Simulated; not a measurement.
# Run report: C2H5NSi, nudged elastic band

The run: nudged elastic band of C2H5NSi, SMILES [SiH3]C1C=N1. Method and program: RKS PBE-D4/def2-SVP.

It belongs to a series of runs on one base structure; here: band between the two ends. Figures and captions count atoms from 1; the log counts them from 0 in places.

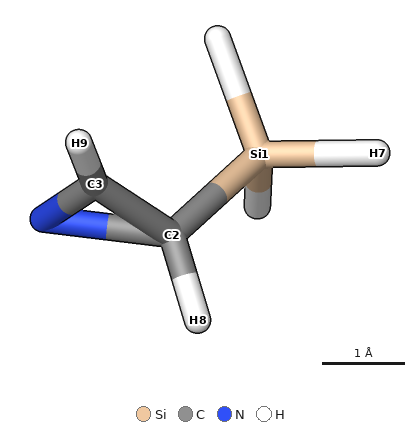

Figure 1. The input geometry (stick view, seen at a tilt; atoms are numbered from 1 in the order of the input).

Input file
```yaml
crystal:
  periodic: [false, false, false]
  atoms:
    - { symbol: Si, position_ang: [-0.510761, 1.178928, 0.183416] }
    - { symbol: C, position_ang: [0.216259, -0.396024, -0.5698] }
    - { symbol: C, position_ang: [0.744936, -1.512405, 0.217559] }
    - { symbol: "N", position_ang: [-0.423483, -1.788154, -0.170405] }
    - { symbol: H, position_ang: [-1.791007, 1.561231, -0.510082] }
    - { symbol: H, position_ang: [-0.782946, 0.947028, 1.644757] }
    - { symbol: H, position_ang: [0.464016, 2.318838, 0.034362] }
    - { symbol: H, position_ang: [0.525662, -0.337974, -1.634372] }
    - { symbol: H, position_ang: [1.557323, -1.97147, 0.804555] }
basis:
  gaussian: { orbitals: def2-SVP }
hamiltonian:
  xc: pbe
  dispersion: d4
neb:
  order_check: false
  images: 5
  f_tol: 0.05
  max_iterations: 60
  initial_path: idpp
  final_atoms:
    - { symbol: Si, position_ang: [-0.49826678, 1.17968453, 0.21138778] }
    - { symbol: C, position_ang: [0.59782425, -0.26942688, -0.31213816] }
    - { symbol: C, position_ang: [0.33363175, -1.66682602, 0.03882987] }
    - { symbol: "N", position_ang: [-0.05402331, -1.44914729, -1.14203121] }
    - { symbol: H, position_ang: [-1.81865947, 0.64942648, 0.69937934] }
    - { symbol: H, position_ang: [0.16820871, 1.95378151, 1.31939708] }
    - { symbol: H, position_ang: [-0.73233493, 2.1177058, -0.94204459] }
    - { symbol: H, position_ang: [1.62957287, -0.01687398, -0.63400412] }
    - { symbol: H, position_ang: [0.3740459, -2.49832615, 0.761214] }
```

Launch command:
```bash
dft run input.yaml --threads 1 --pin off --max-ram 2048MiB --backend cpu --events-out ev --progress --plain --runs-dir out
```

Log
```
Engine: dft, aarch64-unknown-linux-gnu
Functional definition: PBE
  parameter kappa = 0.804
  parameter beta = 0.06672455060314922
  exchange = pbe_x(kappa = kappa, mu = beta*pi^2/3)
  correlation = pbe_c(beta = beta)
974 factors; their error is unknown
mean field evaluation 1: about -11501.8548 eV, gradient 4.2e1 eV
mean field evaluation 2: about -11494.7879 eV, gradient 6.7e1 eV
mean field evaluation 4: about -11506.5177 eV, gradient 8.0e0 eV
mean field evaluation 8: about -11506.6577 eV, gradient 1.1e-1 eV
mean field evaluation 16: about -11506.5821 eV, gradient 3.4e-4 eV
mean field -11506.58208565 eV, -422.8590922061 hartree, gradient 9.9e-6 eV, S^2 0.000000; 0 other end points of the search recorded, 0 dependent functions left out
the calculation of the forces begins
reference -11506.58211893 eV, -422.8590934292 hartree; 19, 19 occupied and 66, 66 virtual orbitals, 974 factors
974 factors; their error is unknown
mean field evaluation 32: about -11506.5821 eV, gradient 1.8e-2 eV
mean field -11506.58208394 eV, -422.8590921432 hartree, gradient 1.1e-5 eV, S^2 0.000000; 0 other end points of the search recorded, 0 dependent functions left out
[... from here on the field's lines of each further geometry are left out, up to the last ...]
NEB iter   1: max|band force component| = 5.168e-1 eV/Å  barrier→ = 0.0613 eV  barrier← = 0.0613 eV  Δτ_max = 0.0783 Å  (193 SCF iters)
NEB iter   2: max|band force component| = 2.336e-1 eV/Å  barrier→ = 0.0361 eV  barrier← = 0.0361 eV  CI = image 3  Δτ_max = 0.0287 Å  (155 SCF iters)
NEB iter   3: max|band force component| = 8.666e-2 eV/Å  barrier→ = 0.0326 eV  barrier← = 0.0326 eV  CI = image 3  Δτ_max = 0.0221 Å  (156 SCF iters)
the calculation of the forces begins
reference -11506.57416957 eV, -422.8588012955 hartree; 19, 19 occupied and 66, 66 virtual orbitals, 974 factors
974 factors; their error is unknown
mean field evaluation 352: about -11506.5504 eV, gradient 3.4e-1 eV
mean field -11506.55070492 eV, -422.8579389856 hartree, gradient 1.3e-5 eV, S^2 0.000000; 1 other end points of the search recorded, 0 dependent functions left out
the calculation of the forces begins
reference -11506.55073780 eV, -422.8579401940 hartree; 19, 19 occupied and 66, 66 virtual orbitals, 974 factors
NEB iter   4: max|band force component| = 3.136e-2 eV/Å  barrier→ = 0.0315 eV  barrier← = 0.0315 eV  CI = image 3  Δτ_max = 0.0000 Å  (407 SCF iters)
```

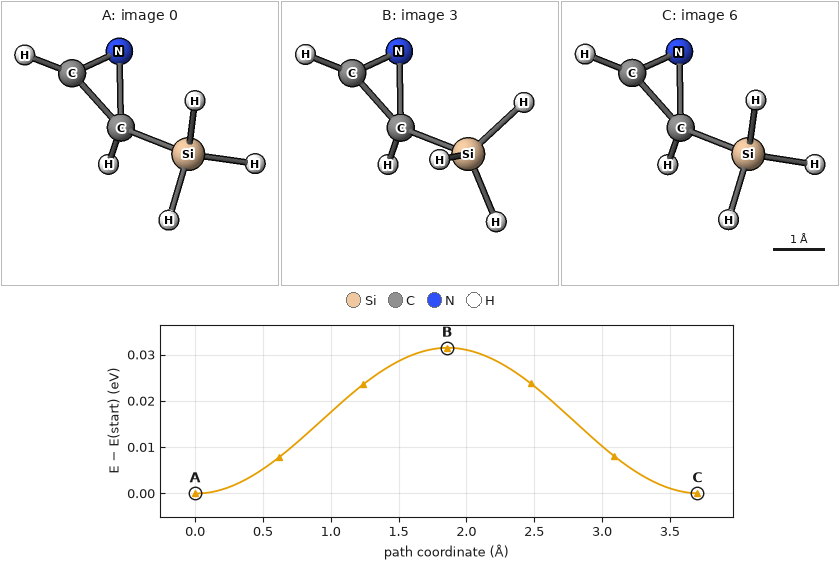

Figure 2. Images of the last band (counted from 0; ball-and-stick, seen at a tilt) above the energy along the path; the line is a cubic interpolation that uses the forces. The highest image is number 3, 0.031 eV above the start and 0.031 eV above the end (the climbing image); start and end have the same energy. The path is 3.70 Å long. The band converged in 4 iterations.

```
Total energy: -11506.71735766 eV, -422.8640633607 hartree
Atom 0 at    -0.408708     1.199345     0.274700 Å, force     0.000491    -0.014408    -0.002140 eV/Å
Atom 1 at     0.461900    -0.305716    -0.484965 Å, force    -0.007687     0.027332    -0.003526 eV/Å
Atom 2 at     0.354471    -1.660651     0.059067 Å, force    -0.015145    -0.031346     0.002035 eV/Å
Atom 3 at    -0.425275    -1.541448    -0.925903 Å, force     0.009149     0.015130     0.003186 eV/Å
Atom 4 at    -1.878172     1.152523    -0.044616 Å, force    -0.002650    -0.002168     0.000168 eV/Å
Atom 5 at    -0.255780     1.217741     1.774698 Å, force     0.000247     0.000985    -0.000469 eV/Å
Atom 6 at     0.193450     2.458532    -0.286082 Å, force     0.002452     0.008631     0.001299 eV/Å
Atom 7 at     1.310918    -0.098282    -1.167505 Å, force     0.004629    -0.011422    -0.003838 eV/Å
Atom 8 at     0.647195    -2.422047     0.800596 Å, force     0.008514     0.007266     0.003286 eV/Å
Dipole moment:     0.304482    -0.090796     0.261527 e Å
this run last wrote the band of iteration 4 to [file]
```

The last band as extended XYZ (Å, eV, eV/Å)
```
9
Properties=species:S:1:pos:R:3:forces:R:3 image=0 energy=-11506.74880
Si   -0.5108    1.1789    0.1834   -0.0011   0.0023   0.0003
C     0.2163   -0.3960   -0.5698    0.0009  -0.0002  -0.0023
C     0.7449   -1.5124    0.2176    0.0117  -0.0011   0.0021
N    -0.4235   -1.7882   -0.1704   -0.0083  -0.0003  -0.0041
H    -1.7910    1.5612   -0.5101    0.0032  -0.0009   0.0018
H    -0.7829    0.9470    1.6448    0.0001   0.0011  -0.0021
H     0.4640    2.3188    0.0344   -0.0022  -0.0025  -0.0001
H     0.5257   -0.3380   -1.6344   -0.0011  -0.0019   0.0067
H     1.5573   -1.9715    0.8046   -0.0032   0.0035  -0.0024
9
Properties=species:S:1:pos:R:3:forces:R:3 image=1 energy=-11506.74099
Si   -0.4746    1.1876    0.2114   -0.0063  -0.0082  -0.0021
C     0.3037   -0.3553   -0.5618   -0.0023   0.0180  -0.0004
C     0.6150   -1.5740    0.1889    0.0044  -0.0158   0.0092
N    -0.4734   -1.7277   -0.4304   -0.0027   0.0070   0.0030
H    -1.8468    1.4327   -0.3564    0.0003   0.0098  -0.0060
H    -0.5934    1.0100    1.7015   -0.0063  -0.0077  -0.0011
H     0.3883    2.3865   -0.0803    0.0088   0.0002   0.0063
H     0.8081   -0.2191   -1.5407   -0.0073  -0.0105  -0.0076
H     1.2730   -2.1407    0.8677    0.0114   0.0071  -0.0013
9
Properties=species:S:1:pos:R:3:forces:R:3 image=2 energy=-11506.72524
Si   -0.4401    1.1944    0.2423   -0.0043  -0.0136  -0.0033
C     0.3876   -0.3249   -0.5340   -0.0067   0.0233  -0.0020
C     0.4830   -1.6242    0.1354   -0.0053  -0.0268   0.0095
N    -0.4742   -1.6440   -0.6864    0.0033   0.0156   0.0045
H    -1.8745    1.2928   -0.2017   -0.0020   0.0075  -0.0060
H    -0.4183    1.1030    1.7461   -0.0061  -0.0083   0.0000
H     0.2972    2.4341   -0.1860    0.0098   0.0053   0.0071
H     1.0754   -0.1382   -1.3837   -0.0037  -0.0134  -0.0119
H     0.9638   -2.2928    0.8681    0.0150   0.0103   0.0020
9
Properties=species:S:1:pos:R:3:forces:R:3 image=3 energy=-11506.71732
Si   -0.4087    1.1993    0.2747    0.0005  -0.0144  -0.0021
C     0.4619   -0.3057   -0.4850   -0.0077   0.0273  -0.0035
C     0.3545   -1.6607    0.0591   -0.0151  -0.0313   0.0020
N    -0.4253   -1.5414   -0.9259    0.0091   0.0151   0.0032
H    -1.8782    1.1525   -0.0446   -0.0027  -0.0022   0.0002
H    -0.2558    1.2177    1.7747    0.0002   0.0010  -0.0005
H     0.1935    2.4585   -0.2861    0.0025   0.0086   0.0013
H     1.3109   -0.0983   -1.1675    0.0046  -0.0114  -0.0038
H     0.6472   -2.4220    0.8006    0.0085   0.0073   0.0033
9
Properties=species:S:1:pos:R:3:forces:R:3 image=4 energy=-11506.72501
Si   -0.3826    1.2021    0.3075    0.0073  -0.0113   0.0043
C     0.5214   -0.2987   -0.4160   -0.0047   0.0284  -0.0055
C     0.2363   -1.6832   -0.0376   -0.0188  -0.0269  -0.0030
N    -0.3300   -1.4246   -1.1353    0.0121   0.0087  -0.0024
H    -1.8647    1.0301    0.1185   -0.0011  -0.0102   0.0059
H    -0.1047    1.3444    1.7831    0.0053   0.0094  -0.0004
H     0.0833    2.4550   -0.3821   -0.0069   0.0078  -0.0071
H     1.4981   -0.0994   -0.9030    0.0086  -0.0083   0.0062
H     0.3429   -2.5259    0.6651   -0.0017   0.0025   0.0019
9
Properties=species:S:1:pos:R:3:forces:R:3 image=5 energy=-11506.74071
Si   -0.3593    1.2012    0.3401    0.0068  -0.0079   0.0124
C     0.5677   -0.3041   -0.3355   -0.0021   0.0251  -0.0048
C     0.1320   -1.6890   -0.1510   -0.0158  -0.0151  -0.0005
N    -0.1952   -1.2974   -1.3052    0.0123   0.0012  -0.0067
H    -1.8381    0.9318    0.2938    0.0005  -0.0090   0.0046
H     0.0414    1.4709    1.7685    0.0053   0.0111  -0.0005
H    -0.0345    2.4242   -0.4738   -0.0068   0.0004  -0.0097
H     1.6309   -0.1434   -0.6104    0.0046  -0.0054   0.0069
H     0.0553   -2.5942    0.4734   -0.0047  -0.0003  -0.0018
9
Properties=species:S:1:pos:R:3:forces:R:3 image=6 energy=-11506.74879
Si   -0.3659    1.1918    0.3612   -0.0028   0.0014   0.0004
C     0.6063   -0.3089   -0.2538    0.0039  -0.0028   0.0014
C     0.0897   -1.6797   -0.2486   -0.0042   0.0005  -0.0045
N    -0.0189   -1.1936   -1.4079   -0.0003   0.0003  -0.0029
H    -1.8170    0.8191    0.4960   -0.0010  -0.0008   0.0034
H     0.1624    1.6317    1.7022   -0.0021   0.0005   0.0013
H    -0.2334    2.3447   -0.5971    0.0024   0.0008  -0.0025
H     1.7062   -0.1850   -0.3352    0.0019  -0.0005  -0.0003
H    -0.1294   -2.6199    0.2832    0.0022   0.0006   0.0035
```

Summary

| quantity | value |
| --- | --- |
| outcome | converged |
| highest image above the start | 0.032 eV |
| highest image above the end | 0.032 eV |
| hardware | 1 thread of Arm Neoverse V1, 24 GiB of memory available, shared host |
| wall time | 62 s |
| peak memory | 0.15 GiB |

Whether the highest image is a saddle point, and of what order, was not checked.
